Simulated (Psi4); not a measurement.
**Geometry relaxation, with input and output: CF3 (charge −1)**

The run: geometry relaxation of CF3, charge −1, SMILES F[C-](F)F. Method and program: HF/def2-SVP, RHF (Psi4 1.11).

The geometry comes from this level: PBE0-D4/def2-TZVPD (4 decimals).

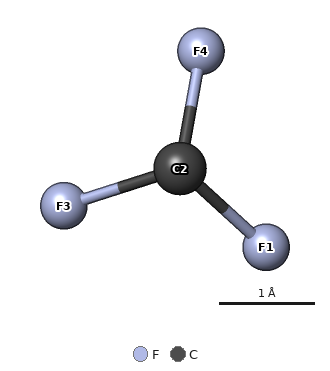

Fig. 1: The input geometry (ball-and-stick view, seen at a tilt; atoms are numbered from 1 in the order of the input). Bond lengths as drawn: C–F 1.42 Å.

## Input (cf3_ase.py)
```python
import numpy as np
from ase.calculators.psi4 import Psi4
from ase.io import read
from ase.optimize import LBFGS

atoms = read('cf3.sdf')
calc = Psi4(atoms=atoms, method='hf', basis='def2-SVP', memory='1600MB', num_threads=1, charge=-1, multiplicity=1, label='calc')
atoms.calc = calc

opt = LBFGS(atoms)
done = opt.run(fmax=0.05, steps=40)
print('converged:', done)
for s, p in zip(atoms.symbols, atoms.positions):
    print(f'{s:2s} {p[0]:12.6f} {p[1]:12.6f} {p[2]:12.6f}')
```

## File cf3.sdf
```

     RDKit          3D

  4  3  0  0  0  0  0  0  0  0999 V2000
   -1.2221    0.0388    0.3319 F   0  0  0  0  0  0  0  0  0  0  0  0
   -0.0667   -0.1005   -0.4815 C   0  0  0  0  0  0  0  0  0  0  0  0
    0.6702   -1.0344    0.2937 F   0  0  0  0  0  0  0  0  0  0  0  0
    0.6187    1.0961   -0.1442 F   0  0  0  0  0  0  0  0  0  0  0  0
  2  1  1  0
  3  2  1  0
  4  2  1  0
M  CHG  1   2  -1
M  END
$$$$
```

Run on 1 thread of Intel Xeon @ 2.50GHz (Skylake/Cascade Lake), 176 GiB of memory available, shared host.

Run as:
```bash
python cf3_ase.py
```

## Log
```
gradient() will perform analytic gradient computation.

   => Loading Basis Set <=

    Name: DEF2-SVP
    Role: ORBITAL
    Keyword: BASIS

         ---------------------------------------------------------
                                   SCF
                              RHF Reference
                        1 Threads,   1525 MiB Core
         ---------------------------------------------------------

  ==> Geometry <==

    Molecular point group: c1
    Full point group: C1

    Geometry (in Angstrom), charge = -1, multiplicity = 1:

       Center              X                  Y                   Z               Mass
    ------------   -----------------  -----------------  -----------------  -----------------
         F           -1.207637048432     0.028070760756     0.278206810142    18.998403162730
         C           -0.072265215483    -0.108871384072    -0.521201903950    12.000000000000
         F            0.651892911453    -1.026504325731     0.240655156014    18.998403162730
         F            0.601389161899     1.067200218555    -0.189654148330    18.998403162730

  Running in c1 symmetry.

  Rotational constants: A =      0.35402  B =      0.35401  C =      0.19411 [cm^-1]
  Rotational constants: A =  10613.32983  B =  10613.00921  C =   5819.13321 [MHz]
  Nuclear repulsion =  121.582556387675396

  Charge       = -1
  Multiplicity = 1
  Electrons    = 34
  Nalpha       = 17
  Nbeta        = 17

  ==> Algorithm <==

  SCF Algorithm Type is DF.
  DIIS enabled.
  MOM disabled.
  Fractional occupation disabled.
  Guess Type is SAD.
  Energy threshold   = 1.00e-08
  Density threshold  = 1.00e-08
  Integral threshold = 1.00e-12

  ==> Primary Basis <==

  Basis Set: DEF2-SVP
    Blend: DEF2-SVP
    Number of shells: 24
    Number of basis functions: 56
    Number of Cartesian functions: 60
    Spherical Harmonics?: true
    Max angular momentum: 2

   => Loading Basis Set <=

    Name: (DEF2-SVP AUX)
    Role: JKFIT
    Keyword: DF_BASIS_SCF

  ==> Integral Setup <==

  DFHelper Memory: AOs need 0.008 GiB; user supplied 1.118 GiB.
  SCF_SUBTYPE=INCORE selected. In-core MEM_DF algorithm will be used.
  Using in-core AOs.

  ==> MemDFJK: Density-Fitted J/K Matrices <==

    J tasked:                   Yes
    K tasked:                   Yes
    wK tasked:                   No
    Memory [MiB]:              1144
    Algorithm:                 Core
    Schwarz Cutoff:           1E-12
    Mask sparsity (%):       0.1913
    Fitting Condition:        1E-10

   => Auxiliary Basis Set <=

  Basis Set: (DEF2-SVP AUX)
    Blend: DEF2-UNIVERSAL-JKFIT
    Number of shells: 100
    Number of basis functions: 306
    Number of Cartesian functions: 368
    Spherical Harmonics?: true
    Max angular momentum: 4

  Minimum eigenvalue in the overlap matrix is 1.7095468133E-02.
  Reciprocal condition number of the overlap matrix is 4.8288815976E-03.
    Using symmetric orthogonalization.

  ==> Pre-Iterations <==

  SCF Guess: Superposition of Atomic Densities via on-the-fly atomic UHF (no occupation information).

   -------------------------
    Irrep   Nso     Nmo
   -------------------------
     A         56      56
   -------------------------
    Total      56      56
   -------------------------

  ==> Iterations <==

                           Total Energy        Delta E     RMS |[F,P]|

   @DF-RHF iter SAD:  -334.88277116316078   -3.34883e+02   0.00000e+00
   @DF-RHF iter   1:  -335.79327517859008   -9.10504e-01   7.61846e-03 ADIIS/DIIS
   @DF-RHF iter   2:  -335.83876615105885   -4.54910e-02   4.22698e-03 ADIIS/DIIS
   @DF-RHF iter   3:  -335.85597408235071   -1.72079e-02   4.71909e-04 ADIIS/DIIS
   @DF-RHF iter   4:  -335.85644677501352   -4.72693e-04   9.36844e-05 DIIS
   @DF-RHF iter   5:  -335.85647453091315   -2.77559e-05   2.11754e-05 DIIS
   @DF-RHF iter   6:  -335.85647639642934   -1.86552e-06   4.00299e-06 DIIS
   @DF-RHF iter   7:  -335.85647646258070   -6.61514e-08   8.19099e-07 DIIS
   @DF-RHF iter   8:  -335.85647646452600   -1.94530e-09   2.07813e-07 DIIS
   @DF-RHF iter   9:  -335.85647646467635   -1.50351e-10   5.89347e-08 DIIS
   @DF-RHF iter  10:  -335.85647646469181   -1.54614e-11   1.04575e-08 DIIS
   @DF-RHF iter  11:  -335.85647646469209   -2.84217e-13   1.13585e-09 DIIS
  Energy and wave function converged.

  ==> Post-Iterations <==

    Orbital Energies [Eh]
    ---------------------

    Doubly Occupied:

       1A    -26.023550     2A    -26.023463     3A    -26.023462
       4A    -11.131802     5A     -1.385010     6A     -1.289737
       7A     -1.289734     8A     -0.642893     9A     -0.499439
      10A     -0.499437    11A     -0.478910    12A     -0.411673
      13A     -0.411671    14A     -0.358503    15A     -0.358500
      16A     -0.349519    17A     -0.107261

    Virtual:

      18A      0.591240    19A      0.591245    20A      0.724457
      21A      0.796601    22A      0.942141    23A      0.978156
      24A      0.978157    25A      1.621705    26A      1.621708
      27A      1.642536    28A      1.659196    29A      1.659197
      30A      1.794703    31A      1.911520    32A      1.939623
      33A      1.939626    34A      2.224099    35A      2.224101
      36A      2.271995    37A      2.272004    38A      2.275807
      39A      2.504874    40A      2.630517    41A      2.630520
      42A      3.685425    43A      3.702583    44A      3.704094
      45A      3.704095    46A      3.730326    47A      3.732135
      48A      3.732136    49A      3.767341    50A      3.767344
      51A      4.061069    52A      4.088880    53A      4.088884
      54A      4.217836    55A      4.495017    56A      4.495025

    Final Occupation by Irrep:
              A
    DOCC [    17 ]
    NA   [    17 ]
    NB   [    17 ]

  @DF-RHF Final Energy:  -335.85647646469209

   => Energetics <=

    Nuclear Repulsion Energy =            121.5825563876753961
    One-Electron Energy =                -720.3089400413327894
    Two-Electron Energy =                 262.8699071889653283
    Total Energy =                       -335.8564764646920935

Computation Completed

Properties will be evaluated at   0.000000,   0.000000,   0.000000 [a0]

Properties computed using the SCF density matrix

 Multipole Moments:

 ------------------------------------------------------------------------------------
     Multipole            Electronic (a.u.)      Nuclear  (a.u.)        Total (a.u.)
 ------------------------------------------------------------------------------------

 L = 1.  Multiply by 2.5417464519 to convert [e a0] to [Debye]
 Dipole X            :          0.1110827           -0.0430594            0.0680233
 Dipole Y            :          0.1673479           -0.0648713            0.1024766
 Dipole Z            :          0.8011995           -0.3105596            0.4906399
 Magnitude           :                                                    0.5058222

 ------------------------------------------------------------------------------------

	total time  =          0 seconds =       0.00 minutes

         ------------------------------------------------------------
                                   SCF GRAD
         ------------------------------------------------------------

  ==> Geometry <==

    Molecular point group: c1
    Full point group: C1

    Geometry (in Angstrom), charge = -1, multiplicity = 1:

       Center              X                  Y                   Z               Mass
    ------------   -----------------  -----------------  -----------------  -----------------
         F           -1.207637048432     0.028070760756     0.278206810142    18.998403162730
         C           -0.072265215483    -0.108871384072    -0.521201903950    12.000000000000
         F            0.651892911453    -1.026504325731     0.240655156014    18.998403162730
         F            0.601389161899     1.067200218555    -0.189654148330    18.998403162730

  Nuclear repulsion =  121.582556387675396

  ==> Basis Set <==

  Basis Set: DEF2-SVP
    Blend: DEF2-SVP
    Number of shells: 24
    Number of basis functions: 56
    Number of Cartesian functions: 60
    Spherical Harmonics?: true
    Max angular momentum: 2

  ==> DFJKGrad: Density-Fitted SCF Gradients <==

    Gradient:                    1
    J tasked:                  Yes
    K tasked:                  Yes
    wK tasked:                  No
    Integrals threads:           1
    Memory [MiB]:             1144
    Schwarz Cutoff:          1E-12
    Fitting Condition:       1E-10

   => Auxiliary Basis Set <=

  Basis Set: (DEF2-SVP AUX)
    Blend: DEF2-UNIVERSAL-JKFIT
    Number of shells: 100
    Number of basis functions: 306
    Number of Cartesian functions: 368
    Spherical Harmonics?: true
    Max angular momentum: 4

  -Total Gradient:
     Atom            X                  Y                   Z
    ------   -----------------  -----------------  -----------------
       1        0.000029039442     0.000000462462    -0.000024031076
       2        0.000006933534     0.000008279207     0.000056135413
       3       -0.000015792637     0.000022747099    -0.000023073160
       4       -0.000020180338    -0.000031488768    -0.000009031178

	total time  =          0 seconds =       0.00 minutes
```

## Trajectory as extended XYZ (Å, eV, eV/Å), 5 frames, from step=0 to step=4
```
4
Properties=species:S:1:pos:R:3:forces:R:3 step=0 energy=-9139.08570
F    -1.2221    0.0388    0.3319    0.8254  -0.0669  -0.4200
C    -0.0667   -0.1005   -0.4815    0.1238   0.1854   0.9016
F     0.6702   -1.0344    0.2937   -0.4938   0.6821  -0.3938
F     0.6187    1.0961   -0.1442   -0.4554  -0.8005  -0.0878
4
Properties=species:S:1:pos:R:3:forces:R:3 step=1 energy=-9139.11561
F    -1.2101    0.0381    0.3272    0.3161   0.0052  -0.0086
C    -0.0648   -0.0976   -0.4673   -0.0149  -0.0230  -0.1027
F     0.6633   -1.0244    0.2894   -0.1580   0.2748   0.0007
F     0.6124    1.0849   -0.1441   -0.1432  -0.2571   0.1106
4
Properties=species:S:1:pos:R:3:forces:R:3 step=2 energy=-9139.11954
F    -1.2036    0.0381    0.3265    0.0739   0.0121   0.0530
C    -0.0649   -0.0978   -0.4682   -0.0258  -0.0388  -0.1857
F     0.6599   -1.0187    0.2889   -0.0259   0.0691   0.0549
F     0.6093    1.0794   -0.1424   -0.0222  -0.0424   0.0777
4
Properties=species:S:1:pos:R:3:forces:R:3 step=3 energy=-9139.12027
F    -1.2010    0.0382    0.3268   -0.0025   0.0033   0.0183
C    -0.0653   -0.0985   -0.4715   -0.0072  -0.0106  -0.0527
F     0.6587   -1.0165    0.2893    0.0048  -0.0006   0.0182
F     0.6082    1.0775   -0.1411    0.0050   0.0079   0.0162
4
Properties=species:S:1:pos:R:3:forces:R:3 step=4 energy=-9139.12030
F    -1.2008    0.0383    0.3270   -0.0015   0.0000   0.0012
C    -0.0655   -0.0987   -0.4724   -0.0004  -0.0004  -0.0029
F     0.6587   -1.0163    0.2895    0.0008  -0.0012   0.0012
F     0.6082    1.0774   -0.1408    0.0010   0.0016   0.0005
```

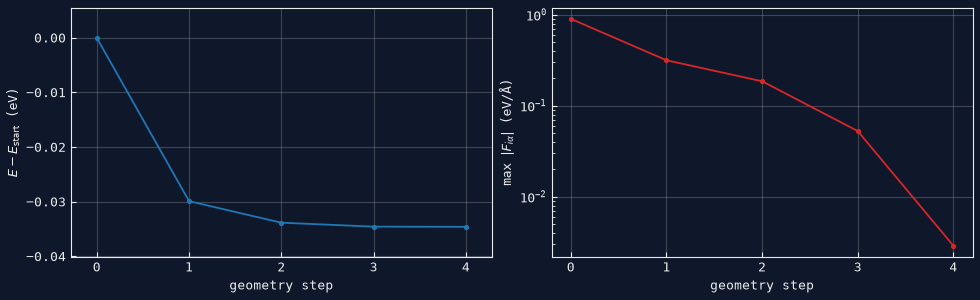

Fig. 2: Progress of the relaxation, step by step (steps are counted from 0).

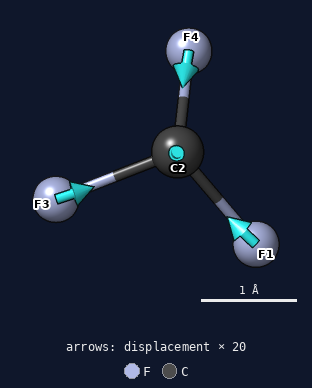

Fig. 3: The starting structure with the displacements as teal arrows, magnified 20 times (ball-and-stick view, seen at a tilt). The two geometries are laid on each other by the best rigid fit. The largest moves after the best rigid fit, 0.022 Å, are those of F1, F3 and F4. Largest moves by element: F 0.022 Å, C 0.009 Å. Among the contacts that change: C2–F3 1.420 → 1.395 Å. Over 4 geometry steps the energy falls by 0.035 eV. Largest force component: 0.9 eV/Å at the start, 0.0029 eV/Å at the end. (Atoms are counted from 1 in the order of the input.)

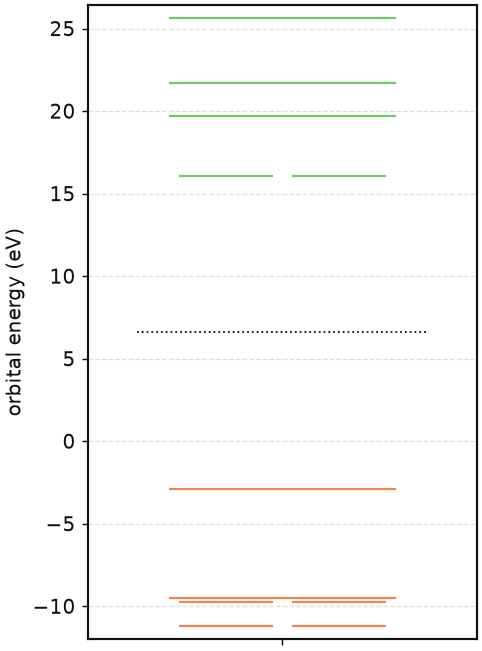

Fig. 4: Orbital energies near the frontier; the dotted line parts filled from empty levels, and levels within 0.02 eV of each other stand side by side. Highest filled −2.92 eV, lowest empty 16.09 eV, 19.01 eV apart.

## Summary

| quantity | value |
| --- | --- |
| outcome | converged |
| total energy | −335.856476 hartree |
| basis functions | 56 |
| HOMO | −2.92 eV |
| LUMO | 16.09 eV |
| wall time | 6 s |
| peak memory | 0.22 GiB |
